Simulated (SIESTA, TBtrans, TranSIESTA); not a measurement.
# Transport through Cu chain with one bond drawn out by 0.3 Å, first of a series, part 4 of 5

Aim: the trend of the conductance over a series that starts from Cu chain with one bond drawn out by 0.3 Å. The current runs along the third cell vector; the first and last atoms are layers of the leads.

SIESTA 5.4.2, TranSIESTA 5.4.2 and TBtrans 5.4.2; PBEsol, numerical atomic orbitals (DZP), PseudoDojo norm-conserving files converted to PSML; Green functions with half-infinite leads (the session's first sound run).

So far, conductance (G₀): step 4 (transmission at zero bias, case stretch 0.3 Å) 1.72; step 8 (another cell, case stretch 0.7 Å) 1.43; step 11 (another cell, case stretch 1.2 Å) 0.713; step 14 (another cell, case stretch 1.8 Å) 0.278.

In doubt: a PseudoDojo file used here is known to give poor structures and forces, which bears on pressures, cells, forces and phonons.

### 15. Self-consistent junction under bias, case stretch 1.8 Å, bias 0.5 V

This step: PBEsol, numerical atomic orbitals (DZP), PseudoDojo norm-conserving files converted to PSML; open system by non-equilibrium Green functions (TranSIESTA 5.4.2).

At this level the bias starts from its own zero-bias density: 0.5 V.

Input file DEV.fdf:

```
SystemLabel DEV
NumberOfAtoms 12
NumberOfSpecies 1
%block ChemicalSpeciesLabel
  1 29 Cu
%endblock ChemicalSpeciesLabel
LatticeConstant 1.0 Ang
%block LatticeVectors
  9.000000 0.000000 0.000000
  0.000000 9.000000 0.000000
  0.000000 0.000000 29.400000
%endblock LatticeVectors
AtomicCoordinatesFormat Ang
%block AtomicCoordinatesAndAtomicSpecies
  4.500000 4.500000 1.150000 1
  4.500000 4.500000 3.450000 1
  4.500000 4.500000 5.750000 1
  4.500000 4.500000 8.050000 1
  4.500000 4.500000 10.350000 1
  4.500000 4.500000 12.650000 1
  4.500000 4.500000 16.750000 1
  4.500000 4.500000 19.050000 1
  4.500000 4.500000 21.350000 1
  4.500000 4.500000 23.650000 1
  4.500000 4.500000 25.950000 1
  4.500000 4.500000 28.250000 1
%endblock AtomicCoordinatesAndAtomicSpecies
XC.Functional GGA
XC.Authors PBEsol
PAO.BasisSize DZP
PAO.EnergyShift 0.01 Ry
PAO.SplitNorm 0.15
Mesh.Cutoff 300 Ry
ElectronicTemperature 300 K
Spin non-polarized
MaxSCFIterations 120
SCF.MustConverge true
SCF.DM.Tolerance 0.002
SCF.H.Tolerance 0.03 eV
TS.SCF.DM.Tolerance 0.0001
TS.SCF.H.Tolerance 3.675e-04 Ry
SCF.Mixer.Method Pulay
SCF.Mixer.Weight 0.1
SCF.Mixer.History 4
WriteMullikenPop 1
%block kgrid.MonkhorstPack
  1 0 0 0.0
  0 1 0 0.0
  0 0 6 0.0
%endblock kgrid.MonkhorstPack
%block TS.Elecs
  Left
  Right
%endblock TS.Elecs
%block TS.Elec.Left
  HS ELEC.TSHS
  DM-init bulk
  chemical-potential Left
  semi-inf-direction -A3
  electrode-position 1
  bulk true
  Eta 0.0001 eV
  Out-of-core true
  tbt.Out-of-core false
%endblock TS.Elec.Left
%block TS.Elec.Right
  HS ELEC.TSHS
  DM-init bulk
  chemical-potential Right
  semi-inf-direction +A3
  electrode-position end -1
  bulk true
  Eta 0.0001 eV
  Out-of-core true
  tbt.Out-of-core false
%endblock TS.Elec.Right
%block TS.ChemPots
  Left
  Right
%endblock TS.ChemPots
%block TS.ChemPot.Left
  mu V/2
  contour.eq
    begin
      C-Left
      T-Left
    end
%endblock TS.ChemPot.Left
%block TS.Contour.C-Left
  part circle
  from -130.0 eV + V/2 to -10 kT + V/2
  points 40
  method g-legendre
%endblock TS.Contour.C-Left
%block TS.Contour.T-Left
  part tail
  from prev to inf
  points 10
  method g-fermi
%endblock TS.Contour.T-Left
%block TS.ChemPot.Right
  mu -V/2
  contour.eq
    begin
      C-Right
      T-Right
    end
%endblock TS.ChemPot.Right
%block TS.Contour.C-Right
  part circle
  from -130.0 eV - V/2 to -10 kT - V/2
  points 40
  method g-legendre
%endblock TS.Contour.C-Right
%block TS.Contour.T-Right
  part tail
  from prev to inf
  points 10
  method g-fermi
%endblock TS.Contour.T-Right
TS.Elecs.Neglect.Principal true
TS.Contours.Eq.Pole 2.5 eV
%block TS.Contours.nEq
  neq
%endblock TS.Contours.nEq
%block TS.Contour.nEq.neq
  part line
  from -|V|/2 - 5 kT to |V|/2 + 5 kT
  delta 0.02 eV
  method mid-rule
%endblock TS.Contour.nEq.neq
SaveElectrostaticPotential true
DM.UseSaveDM true
SolutionMethod transiesta
TS.Voltage 0.5 eV
TS.SCF.dQ.Converge false
TS.Contours.nEq.Eta 0.005 eV
```

Launch:

```sh
> OMP_NUM_THREADS=1 mpirun -n 4 siesta DEV.fdf > s3.scf0.5.out
```

What it wrote:

```text
[...]
initatomlists: Number of atoms, orbitals, and projectors:     12   228   216
siesta: k-grid: Number of k-points = 4
ts: Voltage                                         =    0.5000 Volts
Attempting to read DM, EDM from TSDE file... Succeeded...
InitMesh: MESH = 96 x 96 x 320 = 2949120
[...]
iscf     Eharris(eV)        E_KS(eV)     FreeEng(eV)     dDmax    Ef(eV) dHmax(eV)
[...]
ts-scf:   26   -73533.390400   -73533.390756   -73533.390756  0.000137 -4.186912  0.002018
ts-q:    75.553    75.546     0.443    75.546     0.430 -0.280E-01
[...]
ts-q:    75.553    75.546     0.443    75.546     0.430 -0.278E-01
ts-scf:   29   -73533.390333   -73533.389795   -73533.389795  0.000069 -4.186912  0.002094
[...]
SCF Convergence by DM+H criterion
max |DM_out - DM_in|         :     0.0000694618
max |H_out - H_in|      (eV) :     0.0020939790
     Q(TS) - Q(dev)          :    -0.0277928543
SCF cycle converged after 29 iterations
Total charge                  [Q]  :    227.97221
Excess charge                [dQ]  : -2.77929E-02
siesta:         Total =  -61806.568014
siesta:         Fermi =      -4.186912
dhscf: Vacuum level (max, mean) =    0.342107   -0.028248 eV
Job completed
```

It took 19 s on 4 MPI ranks of Arm Neoverse V2, shared host; peak memory 0.98 GiB.

The open region is not held to a fixed charge; it ends 0.028 electron under neutrality, which is small.

### 16. Transmission and current under bias, case stretch 1.8 Å, bias 0.5 V

This step: PBEsol, numerical atomic orbitals (DZP), PseudoDojo norm-conserving files converted to PSML; open system by non-equilibrium Green functions (TBtrans 5.4.2).

Input file TBT.fdf:

```
TS.Voltage 0.5 eV
%block TBT.k
  1 0 0 0.0
  0 1 0 0.0
  0 0 1 0.0
%endblock TBT.k
%block TBT.Contour.line
  from -2.0125 eV to 2.0125 eV
  delta 0.025 eV
  method mid-rule
%endblock TBT.Contour.line
TBT.T.Bulk true
TBT.DOS.Gf true
TBT.T.Eig 3
TBT.Elecs.Eta 0.0001 eV
TBT.DOS.A true
TBT.Current.Orb true
%include DEV.fdf
```

Launch:

```sh
> OMP_NUM_THREADS=1 mpirun -n 4 tbtrans TBT.fdf > s3.tbt0.5.out
```

What it wrote:

```text
[set-up: chosen lines alone; mixer, timer, moment and ruler lines and repeats of a warning are left out throughout]
                           *  WELCOME TO TBtrans  *
reinit: Reading from file TBT.fdf
reinit: System Label: DEV
tbt: Number of transport k-points = 1
tbt: Electronic temperature (reference)             =  300.0000 K
tbt: Voltage                                        =    0.5000 Volts
tbt:           >> Electrodes <<
tbt: >> Left
tbt:   Chemical shift                               =    0.250000 eV
tbt:   Electronic temperature                       =  300.000000 K
[...]
tbt:   Chemical shift                               =   -0.250000 eV
tbt:   Electronic temperature                       =  300.000000 K
tbt:   Electrode self-energy imaginary Eta          =  0.1000E-03 eV
ts:              >> TBtrans contour <<
 Left principal cell is perfect!
 Right principal cell is perfect!
Region (4): [A]-device
  [ 5 -- 8 ]
  [ 1 -- 4 ]
  [ 5 -- 6 ]
  [ 9 -- 12 ]
  [ 7 -- 8 ]
Region (3): [TRI] device region
tbt: [memory] sum of electrode and sparse: 802.859 kB
tbt: Estimated file size of DEV.TBT.nc: 2.289 MB
[...]
Currents (ensure entire Fermi function window):
Left -> Right, V [V] / I [A]: 0.500000     V / 0.570978E-05 A
Left -> Right, V [V] / P [W]: 0.500000     V / -.136535E-05 W
```

Run time: 2.4 s. Hardware: 4 MPI ranks; peak memory 0.21 GiB.

The current is 11.4 μA for both spins, so I/V is 0.295 G0. TBtrans prints one spin, half of that. By hand: Landauer's sum over the window from -0.25 to 0.25 eV: T at five even points is 0.245, 0.276, 0.303, 0.335, 0.310, Simpson's rule gives a mean of 0.300, and I ≈ 77.48 µS × 0.300 × 0.5 V = 11.6 μA, with sharp Fermi edges.

### 17. Transmission at zero bias, case stretch 2.5 Å

Changed here: stretch 2.5 Å. The self-consistent run for this step, of the same form as before, is left out; it ended after 40 cycles with 0.036 electron out of balance.

TBT.fdf, as its differences from that of step 16:

```diff
@@ -1,2 +1,2 @@
-TS.Voltage 0.5 eV
+TS.Voltage 0 eV
 %block TBT.k
```

Launch:

```sh
> OMP_NUM_THREADS=1 mpirun -n 4 tbtrans TBT.fdf > s4.tbt0.out
```

What it wrote:

```text
[set-up: chosen lines alone; mixer, timer, moment and ruler lines and repeats of a warning are left out throughout]
                           *  WELCOME TO TBtrans  *
reinit: Reading from file TBT.fdf
reinit: System Label: DEV
tbt: Number of transport k-points = 1
tbt: Electronic temperature (reference)             =  300.0000 K
tbt: No applied bias
tbt:           >> Electrodes <<
tbt: >> Left
tbt:   Chemical shift                               =    0.000000 eV
tbt:   Electronic temperature                       =  300.000000 K
[...]
tbt:   Chemical shift                               =    0.000000 eV
tbt:   Electronic temperature                       =  300.000000 K
tbt:   Electrode self-energy imaginary Eta          =  0.1000E-03 eV
ts:              >> TBtrans contour <<
 Left principal cell is perfect!
 Right principal cell is perfect!
Region (4): [A]-device
  [ 5 -- 8 ]
  [ 1 -- 4 ]
  [ 5 -- 6 ]
  [ 9 -- 12 ]
  [ 7 -- 8 ]
Region (4): [TRI] device region
tbt: [memory] sum of electrode and sparse: 783.766 kB
tbt: Estimated file size of DEV.TBT.nc: 2.056 MB
[...]
Currents (ensure entire Fermi function window):
Left -> Right, V [V] / I [A]:  0.00000     V /  0.00000     A
Left -> Right, V [V] / P [W]:  0.00000     V /  0.00000     W
```

It took 2.4 s on 4 MPI ranks; peak memory 0.21 GiB.

The conductance is 0.0937 G0, 0.055 times that of the case stretch 0.3 Å.

### 18. The open system under bias, case stretch 2.5 Å, bias 0.5 V

This step: PBEsol, numerical atomic orbitals (DZP), PseudoDojo norm-conserving files converted to PSML; open system by non-equilibrium Green functions (TranSIESTA 5.4.2).

At this level the bias starts from its own zero-bias density: 0.5 V.

DEV.fdf, as its differences from that of step 15:

```diff
@@ -10,3 +10,3 @@
   0.000000 9.000000 0.000000
-  0.000000 0.000000 29.400000
+  0.000000 0.000000 30.100000
 %endblock LatticeVectors
@@ -20,8 +20,8 @@
   4.500000 4.500000 12.650000 1
-  4.500000 4.500000 16.750000 1
-  4.500000 4.500000 19.050000 1
-  4.500000 4.500000 21.350000 1
-  4.500000 4.500000 23.650000 1
-  4.500000 4.500000 25.950000 1
-  4.500000 4.500000 28.250000 1
+  4.500000 4.500000 17.450000 1
+  4.500000 4.500000 19.750000 1
+  4.500000 4.500000 22.050000 1
+  4.500000 4.500000 24.350000 1
+  4.500000 4.500000 26.650000 1
+  4.500000 4.500000 28.950000 1
 %endblock AtomicCoordinatesAndAtomicSpecies
@@ -48,3 +48,3 @@
   0 1 0 0.0
-  0 0 6 0.0
+  0 0 5 0.0
 %endblock kgrid.MonkhorstPack
```

Launch:

```sh
> OMP_NUM_THREADS=1 mpirun -n 4 siesta DEV.fdf > s4.scf0.5.out
```

What it wrote:

```text
[...]
initatomlists: Number of atoms, orbitals, and projectors:     12   228   216
siesta: k-grid: Number of k-points = 3
ts: Voltage                                         =    0.5000 Volts
Attempting to read DM, EDM from TSDE file... Succeeded...
InitMesh: MESH = 96 x 96 x 320 = 2949120
[...]
iscf     Eharris(eV)        E_KS(eV)     FreeEng(eV)     dDmax    Ef(eV) dHmax(eV)
[...]
ts-scf:   41   -73533.318738   -73533.326003   -73533.326003  0.000563 -4.188337  0.009011
ts-q:    75.552    75.546     0.437    75.546     0.428 -0.360E-01
[...]
ts-q:    75.552    75.546     0.437    75.546     0.428 -0.360E-01
ts-scf:   44   -73533.324163   -73533.324917   -73533.324917  0.000074 -4.188337  0.001392
[...]
SCF Convergence by DM+H criterion
max |DM_out - DM_in|         :     0.0000741611
max |H_out - H_in|      (eV) :     0.0013923599
     Q(TS) - Q(dev)          :    -0.0360471683
SCF cycle converged after 44 iterations
Total charge                  [Q]  :    227.96395
Excess charge                [dQ]  : -3.60472E-02
siesta:         Total =  -61806.503136
siesta:         Fermi =      -4.188337
dhscf: Vacuum level (max, mean) =    0.342114   -0.073891 eV
Job completed
```

Wall time 26 s (4 MPI ranks); peak memory 0.98 GiB.

The open region is not held to a fixed charge; it ends 0.036 electron under neutrality, which can shift levels.

### 19. Transmission and current under bias, case stretch 2.5 Å, bias 0.5 V

This step: PBEsol, numerical atomic orbitals (DZP), PseudoDojo norm-conserving files converted to PSML; open system by non-equilibrium Green functions (TBtrans 5.4.2).

TBT.fdf, as its differences from that of step 17:

```diff
@@ -1,2 +1,2 @@
-TS.Voltage 0 eV
+TS.Voltage 0.5 eV
 %block TBT.k
```

Launch:

```sh
> OMP_NUM_THREADS=1 mpirun -n 4 tbtrans TBT.fdf > s4.tbt0.5.out
```

What it wrote:

```text
[set-up: chosen lines alone; mixer, timer, moment and ruler lines and repeats of a warning are left out throughout]
                           *  WELCOME TO TBtrans  *
reinit: Reading from file TBT.fdf
reinit: System Label: DEV
tbt: Number of transport k-points = 1
tbt: Electronic temperature (reference)             =  300.0000 K
tbt: Voltage                                        =    0.5000 Volts
tbt:           >> Electrodes <<
tbt: >> Left
tbt:   Chemical shift                               =    0.250000 eV
tbt:   Electronic temperature                       =  300.000000 K
[...]
tbt:   Chemical shift                               =   -0.250000 eV
tbt:   Electronic temperature                       =  300.000000 K
tbt:   Electrode self-energy imaginary Eta          =  0.1000E-03 eV
ts:              >> TBtrans contour <<
 Left principal cell is perfect!
 Right principal cell is perfect!
Region (4): [A]-device
  [ 5 -- 8 ]
  [ 1 -- 4 ]
  [ 5 -- 6 ]
  [ 9 -- 12 ]
  [ 7 -- 8 ]
Region (4): [TRI] device region
tbt: [memory] sum of electrode and sparse: 783.766 kB
tbt: Estimated file size of DEV.TBT.nc: 2.056 MB
[...]
Currents (ensure entire Fermi function window):
Left -> Right, V [V] / I [A]: 0.500000     V / 0.179154E-05 A
Left -> Right, V [V] / P [W]: 0.500000     V / -.431406E-06 W
```

The job ended after 2.4 s (4 MPI ranks; peak memory 0.22 GiB).

The current is 3.58 μA for both spins, so I/V is 0.0925 G0. TBtrans prints one spin, half of that. By hand: Landauer's sum over the window from -0.25 to 0.25 eV: T at five even points is 0.0805, 0.0882, 0.0939, 0.0992, 0.0981, Simpson's rule gives a mean of 0.0930, and I ≈ 77.48 µS × 0.0930 × 0.5 V = 3.60 μA, with sharp Fermi edges.

### 20. T(E) at 0 V, case stretch 3.2 Å

Changed here: stretch 3.2 Å. The self-consistent run for this step, of the same form as before, is left out; it ended after 44 cycles with 0.040 electron out of balance.

TBT.fdf, as its differences from that of step 19:

```diff
@@ -1,2 +1,2 @@
-TS.Voltage 0.5 eV
+TS.Voltage 0 eV
 %block TBT.k
```

Launch:

```sh
> OMP_NUM_THREADS=1 mpirun -n 4 tbtrans TBT.fdf > s5.tbt0.out
```

What it wrote:

```text
[set-up: chosen lines alone; mixer, timer, moment and ruler lines and repeats of a warning are left out throughout]
                           *  WELCOME TO TBtrans  *
reinit: Reading from file TBT.fdf
reinit: System Label: DEV
tbt: Number of transport k-points = 1
tbt: Electronic temperature (reference)             =  300.0000 K
tbt: No applied bias
tbt:           >> Electrodes <<
tbt: >> Left
tbt:   Chemical shift                               =    0.000000 eV
tbt:   Electronic temperature                       =  300.000000 K
[...]
tbt:   Chemical shift                               =    0.000000 eV
tbt:   Electronic temperature                       =  300.000000 K
tbt:   Electrode self-energy imaginary Eta          =  0.1000E-03 eV
ts:              >> TBtrans contour <<
 Left principal cell is perfect!
 Right principal cell is perfect!
Region (4): [A]-device
  [ 5 -- 8 ]
  [ 1 -- 4 ]
  [ 5 -- 6 ]
  [ 9 -- 12 ]
  [ 7 -- 8 ]
Region (4): [TRI] device region
tbt: [memory] sum of electrode and sparse: 779.703 kB
tbt: Estimated file size of DEV.TBT.nc: 2.007 MB
[...]
Currents (ensure entire Fermi function window):
Left -> Right, V [V] / I [A]:  0.00000     V /  0.00000     A
Left -> Right, V [V] / P [W]:  0.00000     V /  0.00000     W
```

Wall time 2.4 s (4 MPI ranks); peak memory 0.22 GiB.

The conductance is 0.00928 G0, 0.0054 times that of the case stretch 0.3 Å.

### 21. Side by side

The series side by side:

| case | conductance (G₀) | thermopower (μV/K) |
| --- | --- | --- |
| stretch 0.3 Å | 1.716 | 69.84 |
| stretch 0.7 Å | 1.432 | 61.53 |
| stretch 1.2 Å | 0.7125 | 29.23 |
| stretch 1.8 Å | 0.2783 | 6.290 |
| stretch 2.5 Å | 0.09367 | 0.2464 |
| stretch 3.2 Å | 0.009277 | 0.3007 |

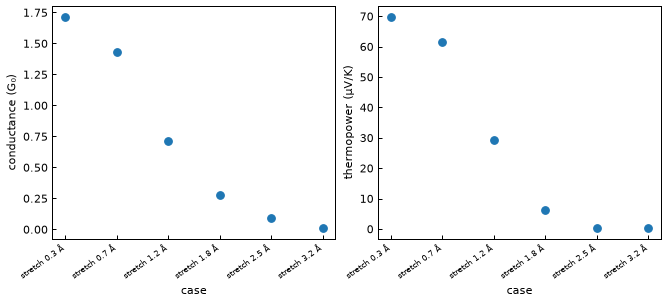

The series as plots.

The runs together. Table of transmission by energy, zero at the Fermi level:

| energy (eV) | stretch 0.3 Å | stretch 0.7 Å | stretch 1.2 Å | stretch 1.8 Å | stretch 2.5 Å | stretch 3.2 Å |
| --- | --- | --- | --- | --- | --- | --- |
| -2.000 | 0.853 | 0.438 | 0.148 | 0.0323 | 0.00367 | 1.8e-4 |
| -1.500 | 0.909 | 0.587 | 0.254 | 0.0669 | 0.00890 | 5.1e-4 |
| -1.000 | 2.01 | 0.771 | 0.387 | 0.132 | 0.0255 | 0.00207 |
| -0.500 | 3.24 | 1.31 | 0.558 | 0.240 | 0.0701 | 0.00705 |
| -0.100 | 3.85 | 2.85 | 1.10 | 0.497 | 0.110 | 0.00990 |
| 0.000 | 0.973 | 0.847 | 0.542 | 0.258 | 0.0928 | 0.00925 |
| 0.500 | 0.988 | 0.917 | 0.690 | 0.351 | 0.102 | 0.00972 |
| 1.000 | 0.993 | 0.943 | 0.759 | 0.415 | 0.118 | 0.0111 |
| 1.500 | 0.997 | 0.966 | 0.829 | 0.500 | 0.145 | 0.0139 |
| 2.000 | 0.999 | 0.987 | 0.905 | 0.616 | 0.191 | 0.0187 |

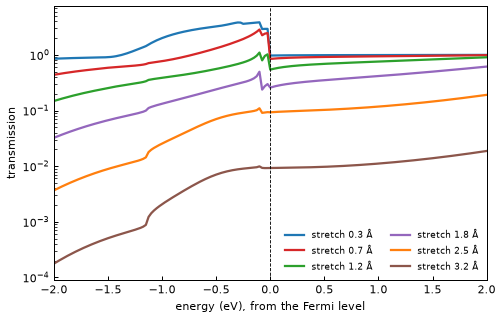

Transmission, plotted against energy.

[end of part 4 of 5]

[Logs are printed without paths, hosts, clocks, repeated set-up lines and the standing remarks that a program may print on its own settings, such as how far it seeks lower states.]

[Hosts, paths, dates, database ids (printed as entryN), source tags and the programs' standing remarks are cut or masked in the printed files.]

[The hand estimate by Mott's formula is printed only where it lies within 25 % of the full integral.]
